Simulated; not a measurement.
# Mending a single-point calculation on SnO

System: SnO (slab, 8 atoms in the cell).
Method of the first run: DFT, PBE, dispersion d3bj, plane waves, PAW, PAW set soft_1.

Text and figures count atoms from 1; the logs count them from 0 in places.

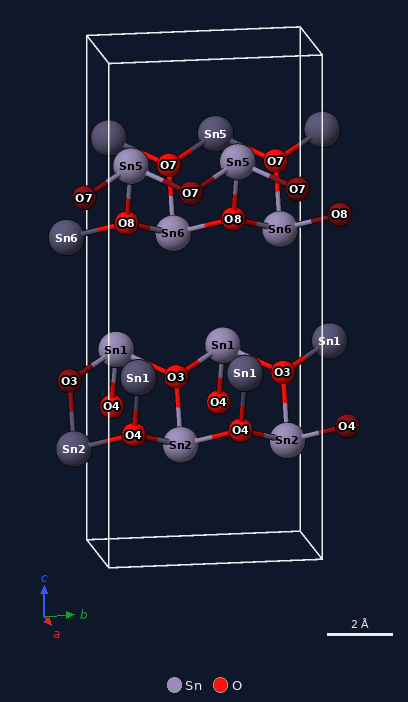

Fig. 1: The input geometry (ball-and-stick view of the 1 × 2 repeat of the cell, with the vacuum cut short, seen slightly off an axis; neighbours outside the cell are drawn fainter; atoms are numbered from 1 in the order of the input). Near neighbours in the crystal (not all of them lie inside the picture): Sn has 3 O at 2.14 to 2.17 Å; O has 3 Sn at 2.14 to 2.17 Å.

Input file, the first run:
```yaml
crystal:
  lattice:
    - [3.935969795, 0.0, 0.0]
    - [0.0, 3.3768435155, 0.0]
    - [0.0, 0.0, 22.828044232]
  atoms:
    - { symbol: SNx, position: [0.1287884791, 0.25, 0.3138254878] }
    - { symbol: Sn, position: [0.6287884791, 0.75, 0.1971259541] }
    - { symbol: O, position: [0.4312115209, 0.75, 0.2846501979] }
    - { symbol: O, position: [-0.0687884791, 0.25, 0.226301244] }
    - { symbol: Sn, position: [-0.2045448542, 0.25, 0.5969869382] }
    - { symbol: Sn, position: [0.2954551458, 0.75, 0.4802874046] }
    - { symbol: O, position: [0.0978781876, 0.75, 0.5678116484] }
    - { symbol: O, position: [-0.4021218124, 0.25, 0.5094626945] }
basis:
  ecutwfc: 420
kpoints:
  mp_grid: { grid: [7, 8, 1] }
hamiltonian:
  xc: pbe
  pseudopotentials: { kind: paw, paw: { folder: soft_1 } }
  dispersion: d3bj
scf:
  occupations: { method: gaussian, width: 0.05 }
  max_iter: 80
output:
  forces: true
  eigenvalues: true
efield:
  axis: 3
  dipole_correction: true
  ramp_width: 0.04
```

Launched with:
```bash
dft run input.yaml --threads 1 --pin off --max-ram 3072MiB --backend cpu --events-out ev --progress --plain --runs-dir out
```

Hardware: 1 thread of Arm Neoverse V2, 24 GiB of memory available, shared host.

Output (the first run):
```
Error: YAML parse error: error: line 7 column 17: `SNx` is not an element symbol (H … Og, case-exact)
 --> <input>:7:17
  |
5 |     - [0.0, 0.0, 22.828044232]
6 |   atoms:
7 |     - { symbol: SNx, position: [0.1287884791, 0.25, 0.3138254878] }
  |                 ^ `SNx` is not an element symbol (H … Og, case-exact)
8 |     - { symbol: Sn, position: [0.6287884791, 0.75, 0.1971259541] }
9 |     - { symbol: O, position: [0.4312115209, 0.75, 0.2846501979] }
  |
```

**What went wrong, and how is the input to be mended?**

A setting was made wrong on purpose: an unknown element (`crystal.atoms[0].symbol`). The program refused the input: “YAML parse error: error: line 7 column 17: `SNx` is not an element symbol (H … Og, case-exact) --> <input>:7:17 | 5 | - [0.0, 0.0, 22.828044232] 6 | atoms: 7 | - { symbol: SNx, position: [0.1287884791, 0.25, 0.3138254878] } | ^ `SNx` is not an element symbol (H … Og, case-exact) 8 | - { symbol: Sn, position: …”

A run of the same system that converges differs from this input as follows (lines with − go, lines with + come):
```diff
-    - { symbol: SNx, position: [0.1287884791, 0.25, 0.3138254878] }
+    - { symbol: Sn, position: [0.1287884791, 0.25, 0.3138254878] }
-  max_iter: 80
```

Output, shortened to warnings, some set-up lines, iterations and results (the second run):
```
Basis set: ecut = 420 eV, 5987 PW (Γ), exchange–correlation on 54×48×320 points (8 copies of the dense FFT grid, shifted against one another)
Symmetry: 2 space group operations
k-points: 20 of 56 (time reversal used)
Initial density: superposition of atomic densities (neutral atoms: chi_scale 0, normalization atom)
[...]
SCF iter   1: F=—  HF=-26375.884088 eV  |F-HF|=—  |Δ(HF+E_count)|=         —  Δρ=9.56e-2  dr2=3.28e1  ethr=3.10e-3  p=-0.000 e·Å  D=-9.23e-8 V/Å  ΔV_dip=0.00 eV  …
SCF iter   2: F=—  HF=-26369.764671 eV  |F-HF|=—  |Δ(HF+E_count)|=    6.12e0  Δρ=6.74e-2  dr2=9.83e0  ethr=3.10e-3  p=0.004 e·Å  D=2.13e-3 V/Å  ΔV_dip=-0.05 eV  …
SCF iter   3: F=—  HF=-26367.940320 eV  |F-HF|=—  |Δ(HF+E_count)|=    1.82e0  Δρ=1.49e-2  dr2=6.11e-1  ethr=3.10e-3  p=0.004 e·Å  D=2.34e-3 V/Å  ΔV_dip=-0.05 eV  …
SCF iter   4: F=—  HF=-26367.882464 eV  |F-HF|=—  |Δ(HF+E_count)|=   5.79e-2  Δρ=6.03e-3  dr2=2.14e-1  ethr=7.64e-4  p=0.005 e·Å  D=3.03e-3 V/Å  ΔV_dip=-0.07 eV  …
SCF iter   5: F=—  HF=-26367.846427 eV  |F-HF|=—  |Δ(HF+E_count)|=   3.60e-2  Δρ=2.53e-3  dr2=3.17e-2  ethr=2.68e-4  p=0.005 e·Å  D=3.00e-3 V/Å  ΔV_dip=-0.07 eV  …
SCF iter   6: F=—  HF=-26367.840591 eV  |F-HF|=—  |Δ(HF+E_count)|=   5.84e-3  Δρ=9.42e-4  dr2=3.30e-3  ethr=3.96e-5  p=0.006 e·Å  D=3.29e-3 V/Å  ΔV_dip=-0.08 eV  …
SCF iter   7: F=—  HF=-26367.840545 eV  |F-HF|=—  |Δ(HF+E_count)|=   4.58e-5  Δρ=7.22e-4  dr2=2.20e-3  ethr=4.13e-6  p=0.005 e·Å  D=3.02e-3 V/Å  ΔV_dip=-0.07 eV  …
SCF iter   8: F=—  HF=-26367.840258 eV  |F-HF|=—  |Δ(HF+E_count)|=   2.88e-4  Δρ=3.70e-4  dr2=6.52e-4  ethr=2.75e-6  p=0.005 e·Å  D=3.14e-3 V/Å  ΔV_dip=-0.07 eV  …
SCF iter   9: F=—  HF=-26367.840133 eV  |F-HF|=—  |Δ(HF+E_count)|=   1.25e-4  Δρ=4.78e-5  dr2=9.85e-6  ethr=8.15e-7  p=0.005 e·Å  D=3.15e-3 V/Å  ΔV_dip=-0.07 eV  …
SCF iter  10: F=—  HF=-26367.840159 eV  |F-HF|=—  |Δ(HF+E_count)|=   2.60e-5  Δρ=1.81e-5  dr2=9.63e-7  ethr=1.23e-8  p=0.005 e·Å  D=3.17e-3 V/Å  ΔV_dip=-0.07 eV  …
SCF iter  11: F=—  HF=-26367.840159 eV  |F-HF|=—  |Δ(HF+E_count)|=   1.35e-8  Δρ=1.10e-5  dr2=3.44e-7  ethr=1.20e-9  p=0.005 e·Å  D=3.15e-3 V/Å  ΔV_dip=-0.07 eV  …
SCF iter  12: F=-26367.840159 eV  HF=-26367.840159 eV  |F-HF|=1.54e-8  |Δ(HF+E_count)|=   2.69e-8  Δρ=3.04e-6  dr2=2.52e-8  ethr=1.25e-10  p=0.005 e·Å  D=3.16e-3 V/Å  …
SCF 1 converged in 12 iterations: F = -26367.840159 eV  dr2 = 2.52e-8
SCF converged after 12 iterations
Free energy (F): -26367.840159 eV
Harris-Foulkes:  -26367.840159 eV  (|F-HF|=1.54e-8)
Internal energy: -26367.840159 eV  (E = F + TS)
E sigma→0 (E₀):  -26367.840159 eV
Fermi energy:    2.226454 eV
Dipole field:    D = 0.003170 V/Å  (p = 0.005315 e·Å, saw-weighted, corrected)
Work function:   Φ+ = 4.1705 eV   Φ− = 4.2428 eV
Levels:          The Fermi level and band energies are counted from a zero that moves with the ramp; work functions are not
--- Per-component energies (eV) ---
  E_band       = -959.007203
  E_kinetic    = 1339.246786
  E_local      = -44731.986471  (includes V_loc(G=0)·N_el)
  E_nonlocal   = 790.285898
  E_hartree    = 21894.148936
  E_xc         = -787.604811
  E_vxc        = -682.683775  (∫ρ·V_xc dr)
  E_paw        = -18125.465356  (= ΣΔE_a)
  E_vpaw       = -1462.172191  (= ΣTr[D̂ρ^β])
  E_aug_tail   = 0.004070  (compensation charges beyond the density's cutoff)
  E_efield     = 0.000008  (sawtooth field / dipole correction)
  E_vefield    = 0.000017  (∫n·V_field dr)
  E_ewald      = 13254.885951
  E_disp       = -1.355169  (pairwise vdW)
  E_smearing   = -0.000000  (= −TS)
  E_closure    = 0.000000  (closes the sum)
  Σ components = -26367.840159   (vs F -26367.840159, Δ=0.00e0)
--- Forces (eV/Å), atoms counted from 1 ---
  atom   1  Sn    -0.02845252     0.00000000     0.05332684
  atom   2  Sn     0.00399803     0.00000000     0.00918130
  atom   3  O     -0.00161533     0.00000000     0.03531445
  atom   4  O     -0.00726390     0.00000000    -0.03486985
  atom   5  Sn     0.00062024     0.00000000    -0.01377474
  atom   6  Sn     0.02345355     0.00000000    -0.04142139
  atom   7  O     -0.00887362     0.00000000     0.01788292
  atom   8  O      0.01814405     0.00000000    -0.02564449
  max |Σ_I F_I| component: 1.05e-5 eV/Å
```

The two runs side by side:

| quantity | the first run | the second run |
| --- | --- | --- |
| outcome | refused | converged |
| free energy per atom (eV) | – | −3295.9800 |
| gap on the mesh (eV) | – | 2.15 |
| work function (eV) | – | 4.17 |
| largest force (eV/Å) | – | 0.060 |
| SCF iterations | – | 12 |
| irreducible k-points | – | 20 |
| plane waves at Γ | – | 5987 |
